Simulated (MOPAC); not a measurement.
C₂H₃FSn: frequency calculation (part 1 of 2)

C₂H₃FSn, computed with AM1, closed shell (MOPAC 23.2.5).

The geometry was optimised with AM1.

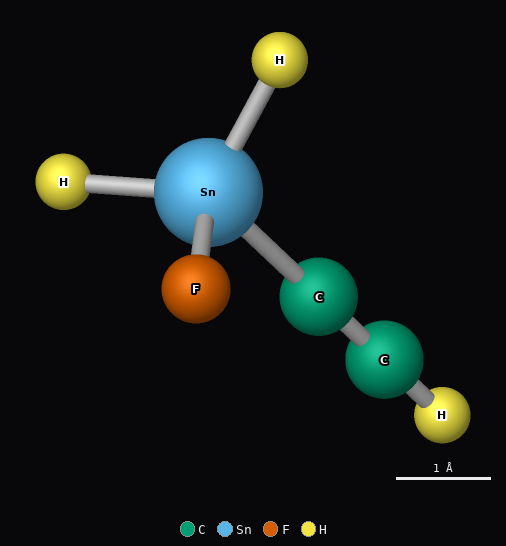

Figure 1. The input geometry (ball-and-stick view, seen at a tilt). Sticks mark near contacts. Bond lengths as drawn: C–C 1.21 Å, C–H 1.06 Å, C–Sn 2.03 Å, F–Sn 1.89 Å and H–Sn 1.66 Å.

## The input (c2h3fsn.mop)
```
AM1 THERMO FORCE AUX(PRECISION=9) THREADS=1
C2H3FSn
C#[C][SnH2][F]
C      0.520285 +1    -2.032638 +1     0.298824 +1
C      0.265554 +1    -0.861183 +1     0.156164 +1
Sn    -0.177474 +1     1.100581 +1    -0.097324 +1
F     -1.605743 +1     1.104050 +1    -1.341051 +1
H      0.743133 +1    -3.063582 +1     0.423305 +1
H     -0.786269 +1     1.755348 +1     1.299482 +1
H      1.074008 +1     1.899352 +1    -0.836367 +1
```

Hardware: 1 thread of Intel Xeon (Granite Rapids), 96 GiB of memory available, shared host.

Launched with:
```bash
mopac c2h3fsn.mop
```

## The program's output
```
MOPAC v23.2.5
AM1 CALCULATION RESULTS

 *  AM1        - The AM1 Hamiltonian to be used
 *  FORCE      - FORCE CALCULATION SPECIFIED
 *  THREADS=1  - MULTI-THREADING NOT USED
 *  AUX        - OUTPUT AUXILIARY INFORMATION
 *  THERMO     - THERMODYNAMIC QUANTITIES TO BE CALCULATED
AM1 THERMO FORCE AUX(PRECISION=9) THREADS=1
 C2H3FSn
 C#[C][SnH2][F]
   ATOM   CHEMICAL          X               Y               Z
  NUMBER   SYMBOL      (ANGSTROMS)     (ANGSTROMS)     (ANGSTROMS)

     1       C          0.52028500  *  -2.03263800  *   0.29882400  *
     2       C          0.26555400  *  -0.86118300  *   0.15616400  *
     3      Sn         -0.17747400  *   1.10058100  *  -0.09732400  *
     4       F         -1.60574300  *   1.10405000  *  -1.34105100  *
     5       H          0.74313300  *  -3.06358200  *   0.42330500  *
     6       H         -0.78626900  *   1.75534800  *   1.29948200  *
     7       H          1.07400800  *   1.89935200  *  -0.83636700  *

          CARTESIAN COORDINATES

    NO.       ATOM           X           Y           Z

     1         C          0.5203     -2.0326      0.2988
     2         C          0.2656     -0.8612      0.1562
     3        Sn         -0.1775      1.1006     -0.0973
     4         F         -1.6057      1.1040     -1.3411
     5         H          0.7431     -3.0636      0.4233
     6         H         -0.7863      1.7553      1.2995
     7         H          1.0740      1.8994     -0.8364

           Empirical Formula: C2 H3 Sn F  =     7 atoms

      MOLECULAR POINT GROUP   :   Cs

      RHF CALCULATION, NO. OF DOUBLY OCCUPIED LEVELS = 11

          HEAT OF FORMATION =      -7.559532 KCALS/MOLE

          CARTESIAN COORDINATE DERIVATIVES

   NUMBER  ATOM         X            Y            Z

     1       C      0.035880    -0.030738    -0.007811
     2       C     -0.021746     0.023013     0.005107
     3      Sn     -0.005474     0.014796     0.001006
     4       F     -0.003356    -0.025942    -0.000037
     5       H     -0.010506     0.012618     0.002912
     6       H      0.003225     0.003475     0.005022
     7       H      0.001978     0.002779    -0.006199

 DIPOLE           X         Y         Z       TOTAL
 POINT-CHG.     1.175    -3.615    -0.033     3.802
 HYBRID        -1.485     0.911     0.008     1.742
 SUM           -0.310    -2.705    -0.025     2.722

          GRADIENT NORM =   0.06806

          MOLECULAR WEIGHT =  164.73

          ROTATIONAL CONSTANTS IN CM(-1)

          A =    0.30021326   B =    0.08953403   C =    0.07133173

           PRINCIPAL MOMENTS OF INERTIA IN UNITS OF 10**(-40)*GRAM-CM**2

          A =       93.2429   B =      312.6493   C =      392.4306

          ORIENTATION OF MOLECULE IN FORCE CALCULATION

    NO.       ATOM         X         Y         Z

     1          C      -2.8838   -0.2227   -0.0019
     2          C      -1.6765   -0.2227   -0.0019
     3         Sn       0.3505   -0.2013   -0.0019
     4          F       0.8022    1.6378    0.0150
     5          H      -3.9459   -0.2210   -0.0018
     6          H       0.9492   -0.8319    1.4103
     7          H       0.9488   -0.8058   -1.4256

    FIRST DERIVATIVES WILL BE USED IN THE CALCULATION OF SECOND DERIVATIVES

          ESTIMATED TIME TO COMPLETE CALCULATION =        0.00 SECONDS

    FOR POINT-GROUP Cs   THERE ARE   2 UNIQUE SYMMETRY FUNCTIONS.

 STEP:   1 TIME =     0.00 SECS, INTEGRAL =      0.00 TIME LEFT: 172800.00
 STEP:   2 TIME =     0.00 SECS, INTEGRAL =      0.00 TIME LEFT: 172800.00
 STEP:   3 TIME =     0.00 SECS, INTEGRAL =      0.01 TIME LEFT: 172799.99
 STEP:   4 TIME =     0.00 SECS, INTEGRAL =      0.01 TIME LEFT: 172799.99
 STEP:   5 TIME =     0.00 SECS, INTEGRAL =      0.01 TIME LEFT: 172799.99
 STEP:   6 TIME =     0.00 SECS, INTEGRAL =      0.01 TIME LEFT: 172799.99
 STEP:   7 TIME =     0.00 SECS, INTEGRAL =      0.02 TIME LEFT: 172799.98
 STEP:   8 TIME =     0.00 SECS, INTEGRAL =      0.02 TIME LEFT: 172799.98
 STEP:   9 TIME =     0.00 SECS, INTEGRAL =      0.02 TIME LEFT: 172799.98
 STEP:  10 TIME =     0.00 SECS, INTEGRAL =      0.02 TIME LEFT: 172799.98
 STEP:  11 TIME =     0.00 SECS, INTEGRAL =      0.02 TIME LEFT: 172799.98
 STEP:  12 TIME =     0.00 SECS, INTEGRAL =      0.02 TIME LEFT: 172799.98
 STEP:  13 TIME =     0.00 SECS, INTEGRAL =      0.02 TIME LEFT: 172799.98
 STEP:  14 TIME =     0.00 SECS, INTEGRAL =      0.02 TIME LEFT: 172799.98
 STEP:  15 TIME =     0.00 SECS, INTEGRAL =      0.03 TIME LEFT: 172799.97
 STEP:  16 TIME =     0.00 SECS, INTEGRAL =      0.03 TIME LEFT: 172799.97
 STEP:  17 TIME =     0.00 SECS, INTEGRAL =      0.03 TIME LEFT: 172799.97
 STEP:  18 TIME =     0.00 SECS, INTEGRAL =      0.03 TIME LEFT: 172799.97
 STEP:  19                       INTEGRAL =      0.03 TIME LEFT: 172799.97
 STEP:  20                       INTEGRAL =      0.03 TIME LEFT: 172799.97
 STEP:  21                       INTEGRAL =      0.03 TIME LEFT: 172799.97

(To convert to Hartree/Bohr^2, multiply by (10^(-21) x N x a0^2)/(4.184 x 627.51) =  0.0642)

           FORCE MATRIX IN MILLIDYNES/ANGSTROM

                  C  1       C  2      Sn  3       F  4       H  5       H  6
 ------------------------------------------------------------------------------
     C    1  23.578586
     C    2  17.323775  19.720044
    Sn    3   0.177467   2.108468   7.887445
     F    4   0.034906   0.172167   4.327429   4.364456
     H    5   6.046156   0.483258   0.098917   0.014791   6.406043
     H    6   0.033273   0.146989   2.120371   0.125059   0.012624   2.061046
     H    7   0.033095   0.147084   2.120703   0.125190   0.012741   0.116296

                  H  7
 ------------------
     H    7   2.061046

          HEAT OF FORMATION =      -7.559532 KCALS/MOLE

          ZERO POINT ENERGY      21.948 KCAL/MOL

           NORMAL COORDINATE ANALYSIS (Total motion = 1 Angstrom)

   Root No.       1         2         3         4         5         6         7         8

                 1 A'      1 A"      2 A'      3 A'      2 A"      3 A"      4 A'      5 A'

                 120.0     243.1     330.3     426.7     485.1     518.6     663.7     695.6

           1   -0.0286   -0.0000    0.0056    0.2773    0.0000   -0.0000    0.0004   -0.0013
           2   -0.1826    0.0007   -0.0773    0.0009   -0.0001    0.0001    0.0006   -0.0006
           3   -0.0017   -0.0797   -0.0007   -0.0000    0.0108   -0.0096    0.0000   -0.0000
           4   -0.0285    0.0000    0.0055    0.2604   -0.0000    0.0000    0.0007   -0.0021
           5    0.0104   -0.0013    0.2672    0.0035    0.0006   -0.0006   -0.0178    0.0095
           6    0.0001    0.1389    0.0025    0.0000   -0.0636    0.0672   -0.0002    0.0001
           7   -0.0287   -0.0000    0.0091   -0.0552    0.0000   -0.0000   -0.0036   -0.0093
           8    0.0265    0.0000   -0.0145    0.0019   -0.0001    0.0000   -0.0303   -0.0051
           9    0.0002   -0.0004   -0.0001    0.0000    0.0134   -0.0036   -0.0003   -0.0000
          10    0.2256   -0.0000   -0.0600   -0.0044   -0.0000   -0.0000    0.0475    0.0164
          11   -0.0367    0.0001    0.0003   -0.0122    0.0003    0.0001    0.2261    0.0327
          12   -0.0004   -0.0086    0.0000   -0.0001   -0.0350   -0.0152    0.0021    0.0003
          13   -0.0290   -0.0000    0.0055    0.2792    0.0000   -0.0000    0.0006   -0.0023
          14   -0.3450    0.0024   -0.3624   -0.0038   -0.0007    0.0007    0.0196   -0.0117
          15   -0.0032   -0.2610   -0.0033   -0.0001    0.0708   -0.0744    0.0002   -0.0001
          16   -0.0843    0.2196   -0.0389   -0.0534    0.1065   -0.3527   -0.2413    0.4135
          17   -0.0133   -0.0568   -0.0992   -0.0200   -0.3435   -0.2130   -0.2537   -0.0524
          18    0.0047   -0.1181   -0.0164   -0.0072   -0.1824    0.0496    0.0030   -0.2058
          19   -0.0843   -0.2196   -0.0389   -0.0534   -0.1065    0.3527   -0.2413    0.4136
          20   -0.0132    0.0589   -0.0995   -0.0202    0.3468    0.2120   -0.2536   -0.0561
          21   -0.0050   -0.1170    0.0145    0.0068   -0.1760    0.0534   -0.0076    0.2047

   Root No.       9        10        11        12        13        14        15

                 6 A'      4 A"      7 A'      8 A'      5 A"      9 A'     10 A'

                 714.7     889.5     892.0    1857.3    1866.9    2213.0    3436.4

           1    0.0022   -0.0000    0.0002    0.0002    0.0000   -0.2624   -0.0938
           2   -0.0032    0.0012   -0.1251    0.0000   -0.0000   -0.0001    0.0001
           3   -0.0000   -0.1260   -0.0012   -0.0000    0.0000    0.0000    0.0000
           4    0.0014    0.0000    0.0001    0.0006    0.0000    0.3136    0.0203
           5    0.0243   -0.0005    0.0558    0.0005   -0.0000    0.0005   -0.0000
           6    0.0002    0.0562    0.0005    0.0000    0.0003   -0.0000   -0.0000
           7   -0.0043    0.0000   -0.0000    0.0030   -0.0000   -0.0017   -0.0001
           8   -0.0155   -0.0000    0.0003   -0.0034    0.0001   -0.0000   -0.0000
           9   -0.0001    0.0002    0.0000   -0.0000   -0.0073    0.0000    0.0000
          10    0.0162   -0.0000   -0.0003   -0.0000   -0.0000   -0.0001    0.0001
          11    0.0413    0.0000   -0.0006    0.0007   -0.0000   -0.0001    0.0001
          12    0.0004   -0.0002   -0.0000    0.0000    0.0002   -0.0000    0.0000
          13    0.0020    0.0001    0.0015    0.0012   -0.0000   -0.4179    0.8831
          14   -0.0206   -0.0075    0.8091   -0.0005    0.0000    0.0004   -0.0012
          15   -0.0002    0.8142    0.0074   -0.0000   -0.0005    0.0000   -0.0001
          16    0.0757   -0.0007    0.0017   -0.1824    0.1773    0.0017    0.0013
          17    0.4071   -0.0015   -0.0033    0.1955   -0.1871    0.0012   -0.0002
          18    0.1638    0.0001   -0.0026   -0.4181    0.4235    0.0006    0.0005
          19    0.0757    0.0007    0.0017   -0.1823   -0.1773    0.0017    0.0013
          20    0.4100    0.0015   -0.0033    0.1878    0.1793    0.0012   -0.0002
          21   -0.1563    0.0002    0.0025    0.4216    0.4269   -0.0006   -0.0005

           MASS-WEIGHTED COORDINATE ANALYSIS (NORMAL COORDINATES)

   Root No.       1         2         3         4         5         6         7         8

                 1 A'      1 A"      2 A'      3 A'      2 A"      3 A"      4 A'      5 A'

                 120.0     243.1     330.3     426.7     485.1     518.6     663.7     695.6

           1   -0.0754   -0.0000    0.0179    0.6497    0.0000   -0.0000    0.0013   -0.0067
           2   -0.4811    0.0036   -0.2456    0.0020   -0.0005    0.0005    0.0018   -0.0031
           3   -0.0044   -0.3867   -0.0023   -0.0000    0.0573   -0.0518    0.0000   -0.0000
           4   -0.0750    0.0000    0.0174    0.6101   -0.0000    0.0000    0.0022   -0.0106
           5    0.0274   -0.0062    0.8492    0.0083    0.0031   -0.0033   -0.0526    0.0475
           6    0.0003    0.6741    0.0078    0.0000   -0.3370    0.3619   -0.0005    0.0004
           7   -0.2374   -0.0000    0.0909   -0.4063    0.0000   -0.0000   -0.0337   -0.1466
           8    0.2192    0.0001   -0.1448    0.0138   -0.0021    0.0006   -0.2815   -0.0808
           9    0.0020   -0.0061   -0.0013    0.0002    0.2230   -0.0617   -0.0026   -0.0007
          10    0.7476   -0.0000   -0.2399   -0.0131   -0.0000   -0.0000    0.1765    0.1037
          11   -0.1217    0.0005    0.0010   -0.0359    0.0021    0.0009    0.8401    0.2069
          12   -0.0012   -0.0527    0.0000   -0.0003   -0.2332   -0.1027    0.0077    0.0019
          13   -0.0221   -0.0000    0.0051    0.1895    0.0000   -0.0000    0.0005   -0.0033
          14   -0.2633    0.0034   -0.3336   -0.0026   -0.0010    0.0011    0.0168   -0.0170
          15   -0.0024   -0.3670   -0.0031   -0.0000    0.1087   -0.1161    0.0002   -0.0002
          16   -0.0643    0.3087   -0.0358   -0.0362    0.1635   -0.5503   -0.2065    0.6019
          17   -0.0102   -0.0798   -0.0913   -0.0136   -0.5277   -0.3323   -0.2171   -0.0762
          18    0.0036   -0.1661   -0.0151   -0.0049   -0.2801    0.0774    0.0025   -0.2995
          19   -0.0643   -0.3087   -0.0358   -0.0362   -0.1636    0.5503   -0.2065    0.6020
          20   -0.0101    0.0829   -0.0916   -0.0137    0.5327    0.3308   -0.2170   -0.0817
          21   -0.0038   -0.1646    0.0134    0.0046   -0.2703    0.0834   -0.0065    0.2980

   Root No.       9        10        11        12        13        14        15

                 6 A'      4 A"      7 A'      8 A'      5 A"      9 A'     10 A'

                 714.7     889.5     892.0    1857.3    1866.9    2213.0    3436.4

           1    0.0110   -0.0000    0.0008    0.0009    0.0000   -0.6152   -0.3433
           2   -0.0163    0.0042   -0.4608    0.0002   -0.0000   -0.0002    0.0004
           3   -0.0001   -0.4610   -0.0042   -0.0000    0.0002    0.0000    0.0000
           4    0.0072    0.0000    0.0005    0.0030    0.0000    0.7354    0.0742
           5    0.1223   -0.0019    0.2055    0.0025   -0.0000    0.0011   -0.0000
           6    0.0011    0.2058    0.0019    0.0000    0.0016   -0.0000   -0.0000
           7   -0.0673    0.0000   -0.0004    0.0465   -0.0000   -0.0122   -0.0010
           8   -0.2450   -0.0000    0.0035   -0.0527    0.0010   -0.0003   -0.0001
           9   -0.0023    0.0019    0.0000   -0.0005   -0.1120    0.0000    0.0000
          10    0.1022   -0.0000   -0.0012   -0.0002   -0.0000   -0.0003    0.0003
          11    0.2610    0.0000   -0.0029    0.0042   -0.0000   -0.0003    0.0002
          12    0.0024   -0.0008   -0.0000    0.0000    0.0010   -0.0000    0.0000
          13    0.0029    0.0001    0.0016    0.0016   -0.0000   -0.2838    0.9363
          14   -0.0300   -0.0079    0.8633   -0.0007    0.0000    0.0003   -0.0013
          15   -0.0003    0.8631    0.0079   -0.0000   -0.0008    0.0000   -0.0001
          16    0.1103   -0.0007    0.0019   -0.2592    0.2513    0.0011    0.0013
          17    0.5927   -0.0016   -0.0035    0.2779   -0.2652    0.0008   -0.0002
          18    0.2385    0.0002   -0.0028   -0.5942    0.6002    0.0004    0.0005
          19    0.1102    0.0007    0.0019   -0.2591   -0.2512    0.0011    0.0013
          20    0.5970    0.0016   -0.0036    0.2669    0.2541    0.0008   -0.0002
          21   -0.2276    0.0002    0.0027    0.5993    0.6050   -0.0004   -0.0005

          DESCRIPTION OF VIBRATIONS

 VIBRATION          1    1A'         ATOM PAIR     ENERGY CONTRIBUTION    RADIAL
 FREQUENCY           120.02         C 1 -- Sn3         +35.3% (213.3%)      4.8%
 TRANSITION DIPOLE   0.6730         C 1 -- C 2         +27.4% (187.9%)      0.0%
 TRAVEL (Ang.)       0.2613         C 1 -- H 5         +11.0% (119.3%)      5.6%
 REDUCED MASS        8.2283         Sn3 -- F 4         +10.0% (113.8%)      0.9%
 EFFECTIVE MASS     75.9937
 FORCE CONSTANT      0.0698

 VIBRATION          2    1A"         ATOM PAIR     ENERGY CONTRIBUTION    RADIAL
 FREQUENCY           243.07         C 1 -- C 2         +41.5% (150.8%)      0.0%
 TRANSITION DIPOLE   0.0323         C 2 -- Sn3         +17.2% ( 97.2%)      0.0%
 TRAVEL (Ang.)       0.3147         Sn3 -- H 6         +13.2% ( 85.0%)      0.0%
 REDUCED MASS        2.8011         Sn3 -- H 7         +13.2% ( 85.0%)      0.0%
 EFFECTIVE MASS     17.8352
 FORCE CONSTANT      0.0975

 VIBRATION          3    2A'         ATOM PAIR     ENERGY CONTRIBUTION    RADIAL
 FREQUENCY           330.31         C 1 -- C 2         +48.2% (113.7%)      0.0%
 TRANSITION DIPOLE   1.1481         C 2 -- Sn3         +33.2% ( 94.3%)      0.4%
 TRAVEL (Ang.)       0.1776         C 1 -- H 5         +10.0% ( 51.7%)      2.0%
 REDUCED MASS        6.4743         C 1 -- Sn3          +4.8% ( 35.8%)     35.0%
 EFFECTIVE MASS     17.1059
 FORCE CONSTANT      0.4162

 VIBRATION          4    3A'         ATOM PAIR     ENERGY CONTRIBUTION    RADIAL
 FREQUENCY           426.71         C 1 -- Sn3         +34.5% (278.7%)    100.0%
 TRANSITION DIPOLE   1.7404         C 2 -- Sn3         +26.6% (244.4%)    100.0%
 TRAVEL (Ang.)       0.1497         C 1 -- H 5         +26.1% (242.4%)    100.0%
 REDUCED MASS        7.0469         C 1 -- C 2         +12.2% (165.7%)     97.6%
 EFFECTIVE MASS     35.7582
 FORCE CONSTANT      0.7560

 VIBRATION          5    2A"         ATOM PAIR     ENERGY CONTRIBUTION    RADIAL
 FREQUENCY           485.07         Sn3 -- H 7         +42.4% ( 77.7%)      5.2%
 TRANSITION DIPOLE   1.5901         Sn3 -- H 6         +42.4% ( 77.7%)      5.2%
 TRAVEL (Ang.)       0.4165         C 2 -- Sn3          +6.1% ( 29.4%)      0.0%
 REDUCED MASS        0.8013         C 1 -- C 2          +5.5% ( 27.9%)      0.0%
 EFFECTIVE MASS      5.2055
 FORCE CONSTANT      0.1111
```

Run time: the MOPAC run behind this (7 atoms in its input) took 0.06 s (wall time) on one thread of Intel Xeon 6975P-C (Granite Rapids). The machine was shared with other jobs.
